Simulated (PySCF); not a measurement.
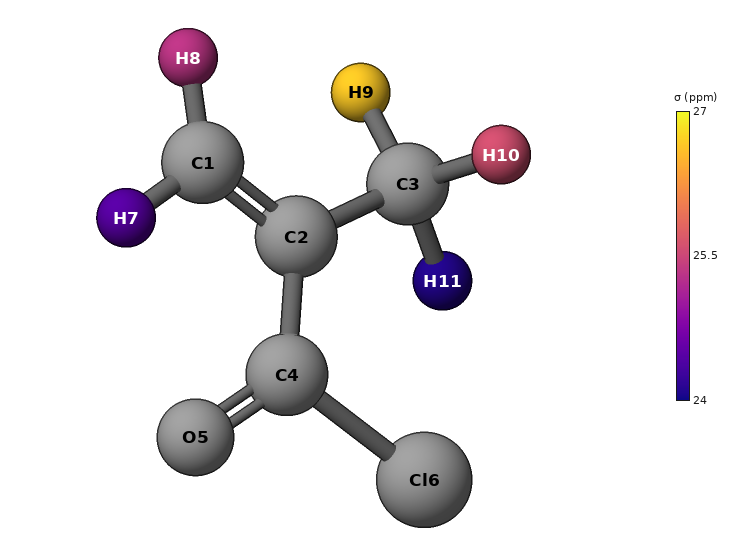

Atoms are coloured by their isotropic NMR shieldings (H only, the others grey). Geometry: a distorted geometry made from a computed GFN2-xTB structure, not a minimum. Method: GIAO PBE0/pcSseg-1 NMR shielding, non-relativistic, gas phase (PySCF 2.14.0).

Give the isotropic NMR shieldings of the H atoms atom by atom.

| atom | σ (ppm) |
| --- | --- |
| H7 | 24.47 |
| H8 | 25.33 |
| H9 | 26.67 |
| H10 | 25.60 |
| H11 | 24.11 |

Cost: the PBE0/pcSseg-1 NMR shielding run behind this (11 atoms in its input) took 11 s (wall time) on one thread (processor not recorded).
